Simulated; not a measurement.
## Molecular dynamics of BH2Cl (part 1 of 3)

BH2Cl, computed with RKS PBE0/def2-SVP.

It belongs to a series of runs on one base structure; here: dynamics from the highest image of the converged band. Figures and captions count atoms from 1; the log counts them from 0 in places.

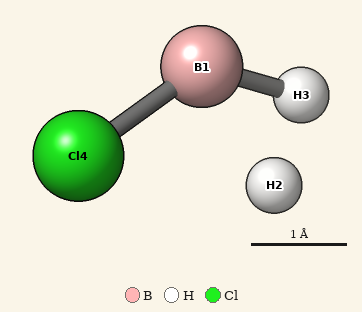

Figure 1. The starting structure (ball-and-stick view, seen at a tilt; atoms are numbered from 1 in the order of the input). Bond lengths as drawn: B–Cl 1.73 Å and B–H 1.28 Å.

## Input
```yaml
crystal:
  periodic: [false, false, false]
  atoms:
    - { symbol: B, position_ang: [0.309814, -1.0e-06, -0.547274] }
    - { symbol: H, position_ang: [0.514083, -2.0e-06, 1.034859] }
    - { symbol: H, position_ang: [1.227802, 2.0e-06, 0.343556] }
    - { symbol: Cl, position_ang: [-1.419499, 1.0e-06, -0.46604] }
basis:
  gaussian: { orbitals: def2-SVP }
hamiltonian:
  xc: pbe0
md:
  timestep: 0.5
  n_steps: 200
  ensemble: nve
  temperature: 100.0
  initial_velocities: maxwell_boltzmann
  seed: 7810
```

Machine: 1 thread of Arm Neoverse V1, 24 GiB of memory available, shared host.

Run as:
```bash
dft run input.yaml --threads 1 --pin off --max-ram 2048MiB --backend cpu --events-out ev --progress --plain --runs-dir out
```

## Output
```
Engine: dft, aarch64-unknown-linux-gnu
Functional definition: PBE0
  parameter a = 0.25
  parameter kappa = 0.804
  parameter beta = 0.06672455060314922
  exchange = (1 - a)*pbe_x(kappa = kappa, mu = beta*pi^2/3) + a*exact_x
  correlation = pbe_c(beta = beta)
448 factors; integrals over basis functions are off by at most 3.6e-4 eV
mean field evaluation 1: about -13217.8255 eV, gradient 8.9e0 eV
mean field evaluation 2: about -13217.8494 eV, gradient 9.2e0 eV
mean field evaluation 4: about -13218.1453 eV, gradient 2.3e-1 eV
mean field evaluation 8: about -13218.1453 eV, gradient 2.9e-2 eV
mean field -13218.14534485 eV, -485.7578818425 hartree, gradient 1.8e-5 eV, S^2 0.000000; 0 other end points of the search recorded, 0 dependent functions left out
the calculation of the forces begins
reference -13218.14536343 eV, -485.7578825255 hartree; 12, 12 occupied and 30, 30 virtual orbitals, 448 factors
md step     0: t =     0.00 fs  T =   100.0 K  F+E_penalty+E_count = -13218.14534485 eV  E_kin = 0.025852 eV  conserved = -13218.11949285 eV  (25 SCF iters)
these checks for a lower state are left out or cut short: starts, cluster_reference, orbital_swaps, neighbouring_geometries, increment
448 factors; integrals over basis functions are off by at most 3.6e-4 eV
mean field evaluation 16: about -13218.1443 eV, gradient 3.0e-1 eV
mean field -13218.14444414 eV, -485.7578487422 hartree, gradient 1.1e-5 eV, S^2 0.000000; 0 other end points of the search recorded, 0 dependent functions left out
the calculation of the forces begins
reference -13218.14446265 eV, -485.7578494222 hartree; 12, 12 occupied and 30, 30 virtual orbitals, 448 factors
md step     1: t =     0.50 fs  T =    96.5 K  F+E_penalty+E_count = -13218.14444414 eV  E_kin = 0.024959 eV  conserved = -13218.11948487 eV  (22 SCF iters)
[... from here on the SCF iterations and repeated set-up lines of each step are left out, up to the last step ...]
md step     2: t =     1.00 fs  T =    86.7 K  F+E_penalty+E_count = -13218.14187720 eV  E_kin = 0.022424 eV  conserved = -13218.11945357 eV  (23 SCF iters)
md step     3: t =     1.50 fs  T =    72.5 K  F+E_penalty+E_count = -13218.13815390 eV  E_kin = 0.018750 eV  conserved = -13218.11940431 eV  (22 SCF iters)
md step     4: t =     2.00 fs  T =    56.9 K  F+E_penalty+E_count = -13218.13406094 eV  E_kin = 0.014713 eV  conserved = -13218.11934775 eV  (22 SCF iters)
md step     5: t =     2.50 fs  T =    43.3 K  F+E_penalty+E_count = -13218.13049401 eV  E_kin = 0.011197 eV  conserved = -13218.11929723 eV  (22 SCF iters)
md step     6: t =     3.00 fs  T =    34.8 K  F+E_penalty+E_count = -13218.12824950 eV  E_kin = 0.008984 eV  conserved = -13218.11926528 eV  (22 SCF iters)
md step     7: t =     3.50 fs  T =    33.2 K  F+E_penalty+E_count = -13218.12782988 eV  E_kin = 0.008570 eV  conserved = -13218.11925987 eV  (20 SCF iters)
md step     8: t =     4.00 fs  T =    38.8 K  F+E_penalty+E_count = -13218.12932043 eV  E_kin = 0.010039 eV  conserved = -13218.11928183 eV  (22 SCF iters)
md step     9: t =     4.50 fs  T =    50.5 K  F+E_penalty+E_count = -13218.13237645 eV  E_kin = 0.013052 eV  conserved = -13218.11932453 eV  (22 SCF iters)
md step    10: t =     5.00 fs  T =    65.6 K  F+E_penalty+E_count = -13218.13632607 eV  E_kin = 0.016950 eV  conserved = -13218.11937582 eV  (22 SCF iters)
md step    11: t =     5.50 fs  T =    81.0 K  F+E_penalty+E_count = -13218.14035837 eV  E_kin = 0.020937 eV  conserved = -13218.11942182 eV  (22 SCF iters)
md step    12: t =     6.00 fs  T =    94.0 K  F+E_penalty+E_count = -13218.14374073 eV  E_kin = 0.024290 eV  conserved = -13218.11945046 eV  (22 SCF iters)
md step    13: t =     6.50 fs  T =   102.7 K  F+E_penalty+E_count = -13218.14600753 eV  E_kin = 0.026553 eV  conserved = -13218.11945454 eV  (22 SCF iters)
md step    14: t =     7.00 fs  T =   106.9 K  F+E_penalty+E_count = -13218.14707574 eV  E_kin = 0.027643 eV  conserved = -13218.11943265 eV  (23 SCF iters)
md step    15: t =     7.50 fs  T =   107.9 K  F+E_penalty+E_count = -13218.14727091 eV  E_kin = 0.027882 eV  conserved = -13218.11938846 eV  (23 SCF iters)
md step    16: t =     8.00 fs  T =   108.1 K  F+E_penalty+E_count = -13218.14727232 eV  E_kin = 0.027943 eV  conserved = -13218.11932913 eV  (23 SCF iters)
md step    17: t =     8.50 fs  T =   111.2 K  F+E_penalty+E_count = -13218.14800252 eV  E_kin = 0.028739 eV  conserved = -13218.11926322 eV  (23 SCF iters)
md step    18: t =     9.00 fs  T =   121.1 K  F+E_penalty+E_count = -13218.15049367 eV  E_kin = 0.031295 eV  conserved = -13218.11919876 eV  (22 SCF iters)
md step    19: t =     9.50 fs  T =   141.6 K  F+E_penalty+E_count = -13218.15576010 eV  E_kin = 0.036618 eV  conserved = -13218.11914196 eV  (22 SCF iters)
md step    20: t =    10.00 fs  T =   176.4 K  F+E_penalty+E_count = -13218.16470000 eV  E_kin = 0.045604 eV  conserved = -13218.11909626 eV  (22 SCF iters)
md step    21: t =    10.50 fs  T =   228.1 K  F+E_penalty+E_count = -13218.17804174 eV  E_kin = 0.058980 eV  conserved = -13218.11906169 eV  (26 SCF iters)
md step    22: t =    11.00 fs  T =   299.1 K  F+E_penalty+E_count = -13218.19634572 eV  E_kin = 0.077311 eV  conserved = -13218.11903442 eV  (24 SCF iters)
md step    23: t =    11.50 fs  T =   390.9 K  F+E_penalty+E_count = -13218.22006982 eV  E_kin = 0.101064 eV  conserved = -13218.11900623 eV  (26 SCF iters)
md step    24: t =    12.00 fs  T =   505.7 K  F+E_penalty+E_count = -13218.24970465 eV  E_kin = 0.130740 eV  conserved = -13218.11896435 eV  (27 SCF iters)
md step    25: t =    12.50 fs  T =   646.3 K  F+E_penalty+E_count = -13218.28598038 eV  E_kin = 0.167088 eV  conserved = -13218.11889195 eV  (27 SCF iters)
md step    26: t =    13.00 fs  T =   817.6 K  F+E_penalty+E_count = -13218.33013405 eV  E_kin = 0.211364 eV  conserved = -13218.11877017 eV  (27 SCF iters)
md step    27: t =    13.50 fs  T =  1027.5 K  F+E_penalty+E_count = -13218.38420138 eV  E_kin = 0.265618 eV  conserved = -13218.11858349 eV  (27 SCF iters)
md step    28: t =    14.00 fs  T =  1287.8 K  F+E_penalty+E_count = -13218.45125294 eV  E_kin = 0.332924 eV  conserved = -13218.11832852 eV  (27 SCF iters)
md step    29: t =    14.50 fs  T =  1614.6 K  F+E_penalty+E_count = -13218.53544438 eV  E_kin = 0.417418 eV  conserved = -13218.11802617 eV  (27 SCF iters)
md step    30: t =    15.00 fs  T =  2026.8 K  F+E_penalty+E_count = -13218.64171228 eV  E_kin = 0.523979 eV  conserved = -13218.11773314 eV  (27 SCF iters)
md step    31: t =    15.50 fs  T =  2543.0 K  F+E_penalty+E_count = -13218.77496950 eV  E_kin = 0.657424 eV  conserved = -13218.11754541 eV  (27 SCF iters)
md step    32: t =    16.00 fs  T =  3176.5 K  F+E_penalty+E_count = -13218.93877427 eV  E_kin = 0.821187 eV  conserved = -13218.11758738 eV  (27 SCF iters)
md step    33: t =    16.50 fs  T =  3928.8 K  F+E_penalty+E_count = -13219.13365205 eV  E_kin = 1.015669 eV  conserved = -13218.11798268 eV  (27 SCF iters)
md step    34: t =    17.00 fs  T =  4783.7 K  F+E_penalty+E_count = -13219.35548728 eV  E_kin = 1.236677 eV  conserved = -13218.11881047 eV  (26 SCF iters)
md step    35: t =    17.50 fs  T =  5703.6 K  F+E_penalty+E_count = -13219.59456676 eV  E_kin = 1.474504 eV  conserved = -13218.12006246 eV  (26 SCF iters)
md step    36: t =    18.00 fs  T =  6631.0 K  F+E_penalty+E_count = -13219.83585081 eV  E_kin = 1.714245 eV  conserved = -13218.12160626 eV  (26 SCF iters)
md step    37: t =    18.50 fs  T =  7495.7 K  F+E_penalty+E_count = -13220.06094838 eV  E_kin = 1.937783 eV  conserved = -13218.12316548 eV  (26 SCF iters)
md step    38: t =    19.00 fs  T =  8230.3 K  F+E_penalty+E_count = -13220.25203364 eV  E_kin = 2.127691 eV  conserved = -13218.12434278 eV  (26 SCF iters)
md step    39: t =    19.50 fs  T =  8790.4 K  F+E_penalty+E_count = -13220.39724461 eV  E_kin = 2.272488 eV  conserved = -13218.12475624 eV  (24 SCF iters)
md step    40: t =    20.00 fs  T =  9172.8 K  F+E_penalty+E_count = -13220.49563284 eV  E_kin = 2.371358 eV  conserved = -13218.12427486 eV  (23 SCF iters)
md step    41: t =    20.50 fs  T =  9419.9 K  F+E_penalty+E_count = -13220.55844256 eV  E_kin = 2.435244 eV  conserved = -13218.12319815 eV  (23 SCF iters)
md step    42: t =    21.00 fs  T =  9601.4 K  F+E_penalty+E_count = -13220.60433215 eV  E_kin = 2.482158 eV  conserved = -13218.12217413 eV  (23 SCF iters)
md step    43: t =    21.50 fs  T =  9779.1 K  F+E_penalty+E_count = -13220.64990131 eV  E_kin = 2.528104 eV  conserved = -13218.12179726 eV  (23 SCF iters)
md step    44: t =    22.00 fs  T =  9976.1 K  F+E_penalty+E_count = -13220.70120693 eV  E_kin = 2.579016 eV  conserved = -13218.12219121 eV  (24 SCF iters)
md step    45: t =    22.50 fs  T = 10169.9 K  F+E_penalty+E_count = -13220.75209773 eV  E_kin = 2.629123 eV  conserved = -13218.12297523 eV  (23 SCF iters)
md step    46: t =    23.00 fs  T = 10313.4 K  F+E_penalty+E_count = -13220.78985296 eV  E_kin = 2.666227 eV  conserved = -13218.12362610 eV  (23 SCF iters)
md step    47: t =    23.50 fs  T = 10363.9 K  F+E_penalty+E_count = -13220.80309859 eV  E_kin = 2.679264 eV  conserved = -13218.12383440 eV  (24 SCF iters)
md step    48: t =    24.00 fs  T = 10301.9 K  F+E_penalty+E_count = -13220.78682113 eV  E_kin = 2.663236 eV  conserved = -13218.12358559 eV  (24 SCF iters)
md step    49: t =    24.50 fs  T = 10134.6 K  F+E_penalty+E_count = -13220.74302933 eV  E_kin = 2.619989 eV  conserved = -13218.12303987 eV  (24 SCF iters)
md step    50: t =    25.00 fs  T =  9888.0 K  F+E_penalty+E_count = -13220.67863421 eV  E_kin = 2.556249 eV  conserved = -13218.12238517 eV  (24 SCF iters)
md step    51: t =    25.50 fs  T =  9596.7 K  F+E_penalty+E_count = -13220.60268963 eV  E_kin = 2.480930 eV  conserved = -13218.12175934 eV  (24 SCF iters)
md step    52: t =    26.00 fs  T =  9295.2 K  F+E_penalty+E_count = -13220.52423912 eV  E_kin = 2.403001 eV  conserved = -13218.12123799 eV  (24 SCF iters)
md step    53: t =    26.50 fs  T =  9013.6 K  F+E_penalty+E_count = -13220.45105488 eV  E_kin = 2.330205 eV  conserved = -13218.12085004 eV  (27 SCF iters)
md step    54: t =    27.00 fs  T =  8774.9 K  F+E_penalty+E_count = -13220.38909049 eV  E_kin = 2.268492 eV  conserved = -13218.12059838 eV  (26 SCF iters)
md step    55: t =    27.50 fs  T =  8594.6 K  F+E_penalty+E_count = -13220.34235591 eV  E_kin = 2.221880 eV  conserved = -13218.12047622 eV  (26 SCF iters)
md step    56: t =    28.00 fs  T =  8480.9 K  F+E_penalty+E_count = -13220.31297001 eV  E_kin = 2.192493 eV  conserved = -13218.12047683 eV  (26 SCF iters)
md step    57: t =    28.50 fs  T =  8435.1 K  F+E_penalty+E_count = -13220.30124149 eV  E_kin = 2.180644 eV  conserved = -13218.12059764 eV  (26 SCF iters)
md step    58: t =    29.00 fs  T =  8451.4 K  F+E_penalty+E_count = -13220.30570935 eV  E_kin = 2.184869 eV  conserved = -13218.12084057 eV  (26 SCF iters)
md step    59: t =    29.50 fs  T =  8517.4 K  F+E_penalty+E_count = -13220.32312547 eV  E_kin = 2.201913 eV  conserved = -13218.12121257 eV  (26 SCF iters)
md step    60: t =    30.00 fs  T =  8613.1 K  F+E_penalty+E_count = -13220.34838109 eV  E_kin = 2.226658 eV  conserved = -13218.12172309 eV  (21 SCF iters)
md step    61: t =    30.50 fs  T =  8711.3 K  F+E_penalty+E_count = -13220.37442160 eV  E_kin = 2.252045 eV  conserved = -13218.12237666 eV  (27 SCF iters)
md step    62: t =    31.00 fs  T =  8777.2 K  F+E_penalty+E_count = -13220.39224081 eV  E_kin = 2.269072 eV  conserved = -13218.12316920 eV  (26 SCF iters)
md step    63: t =    31.50 fs  T =  8769.0 K  F+E_penalty+E_count = -13220.39103569 eV  E_kin = 2.266953 eV  conserved = -13218.12408245 eV  (23 SCF iters)
md step    64: t =    32.00 fs  T =  8639.6 K  F+E_penalty+E_count = -13220.35859104 eV  E_kin = 2.233504 eV  conserved = -13218.12508714 eV  (23 SCF iters)
md step    65: t =    32.50 fs  T =  8338.8 K  F+E_penalty+E_count = -13220.28189562 eV  E_kin = 2.155752 eV  conserved = -13218.12614411 eV  (24 SCF iters)
md step    66: t =    33.00 fs  T =  7817.2 K  F+E_penalty+E_count = -13220.14806918 eV  E_kin = 2.020903 eV  conserved = -13218.12716620 eV  (24 SCF iters)
md step    67: t =    33.50 fs  T =  7033.8 K  F+E_penalty+E_count = -13219.94627564 eV  E_kin = 1.818385 eV  conserved = -13218.12789089 eV  (25 SCF iters)
md step    68: t =    34.00 fs  T =  5975.4 K  F+E_penalty+E_count = -13219.67245985 eV  E_kin = 1.544768 eV  conserved = -13218.12769200 eV  (25 SCF iters)
md step    69: t =    34.50 fs  T =  4696.6 K  F+E_penalty+E_count = -13219.33961038 eV  E_kin = 1.214153 eV  conserved = -13218.12545697 eV  (26 SCF iters)
md step    70: t =    35.00 fs  T =  3381.4 K  F+E_penalty+E_count = -13218.99428205 eV  E_kin = 0.874167 eV  conserved = -13218.12011488 eV  (26 SCF iters)
md step    71: t =    35.50 fs  T =  2385.9 K  F+E_penalty+E_count = -13218.72941078 eV  E_kin = 0.616810 eV  conserved = -13218.11260055 eV  (24 SCF iters)
md step    72: t =    36.00 fs  T =  2150.9 K  F+E_penalty+E_count = -13218.66393803 eV  E_kin = 0.556061 eV  conserved = -13218.10787738 eV  (24 SCF iters)
md step    73: t =    36.50 fs  T =  2925.4 K  F+E_penalty+E_count = -13218.86764902 eV  E_kin = 0.756277 eV  conserved = -13218.11137231 eV  (25 SCF iters)
md step    74: t =    37.00 fs  T =  4510.0 K  F+E_penalty+E_count = -13219.28737352 eV  E_kin = 1.165913 eV  conserved = -13218.12146091 eV  (25 SCF iters)
md step    75: t =    37.50 fs  T =  6346.9 K  F+E_penalty+E_count = -13219.77160307 eV  E_kin = 1.640801 eV  conserved = -13218.13080240 eV  (24 SCF iters)
md step    76: t =    38.00 fs  T =  7885.2 K  F+E_penalty+E_count = -13220.17327210 eV  E_kin = 2.038482 eV  conserved = -13218.13478995 eV  (25 SCF iters)
md step    77: t =    38.50 fs  T =  8839.0 K  F+E_penalty+E_count = -13220.41902832 eV  E_kin = 2.285049 eV  conserved = -13218.13397954 eV  (23 SCF iters)
md step    78: t =    39.00 fs  T =  9190.1 K  F+E_penalty+E_count = -13220.50672064 eV  E_kin = 2.375837 eV  conserved = -13218.13088402 eV  (24 SCF iters)
md step    79: t =    39.50 fs  T =  9066.7 K  F+E_penalty+E_count = -13220.47137134 eV  E_kin = 2.343932 eV  conserved = -13218.12743930 eV  (24 SCF iters)
md step    80: t =    40.00 fs  T =  8633.9 K  F+E_penalty+E_count = -13220.35657767 eV  E_kin = 2.232042 eV  conserved = -13218.12453602 eV  (24 SCF iters)
md step    81: t =    40.50 fs  T =  8038.3 K  F+E_penalty+E_count = -13220.20045012 eV  E_kin = 2.078057 eV  conserved = -13218.12239279 eV  (24 SCF iters)
md step    82: t =    41.00 fs  T =  7391.0 K  F+E_penalty+E_count = -13220.03163191 eV  E_kin = 1.910725 eV  conserved = -13218.12090729 eV  (24 SCF iters)
md step    83: t =    41.50 fs  T =  6768.7 K  F+E_penalty+E_count = -13219.86977346 eV  E_kin = 1.749855 eV  conserved = -13218.11991802 eV  (23 SCF iters)
md step    84: t =    42.00 fs  T =  6220.5 K  F+E_penalty+E_count = -13219.72747020 eV  E_kin = 1.608132 eV  conserved = -13218.11933863 eV  (24 SCF iters)
md step    85: t =    42.50 fs  T =  5774.3 K  F+E_penalty+E_count = -13219.61182852 eV  E_kin = 1.492777 eV  conserved = -13218.11905115 eV  (24 SCF iters)
md step    86: t =    43.00 fs  T =  5441.8 K  F+E_penalty+E_count = -13219.52580200 eV  E_kin = 1.406809 eV  conserved = -13218.11899310 eV  (25 SCF iters)
md step    87: t =    43.50 fs  T =  5222.3 K  F+E_penalty+E_count = -13219.46915400 eV  E_kin = 1.350064 eV  conserved = -13218.11908975 eV  (25 SCF iters)
md step    88: t =    44.00 fs  T =  5106.2 K  F+E_penalty+E_count = -13219.43940253 eV  E_kin = 1.320051 eV  conserved = -13218.11935135 eV  (25 SCF iters)
md step    89: t =    44.50 fs  T =  5078.4 K  F+E_penalty+E_count = -13219.43241944 eV  E_kin = 1.312879 eV  conserved = -13218.11954061 eV  (25 SCF iters)
md step    90: t =    45.00 fs  T =  5124.0 K  F+E_penalty+E_count = -13219.44432049 eV  E_kin = 1.324648 eV  conserved = -13218.11967230 eV  (25 SCF iters)
md step    91: t =    45.50 fs  T =  5233.6 K  F+E_penalty+E_count = -13219.47261981 eV  E_kin = 1.352982 eV  conserved = -13218.11963750 eV  (25 SCF iters)
```

The PBE0/def2-SVP dynamics run behind this (4 atoms in its input) took 2.2 min of wall time on one thread of Arm Neoverse V1. The machine was shared, so the time is rough. The program was a development build.
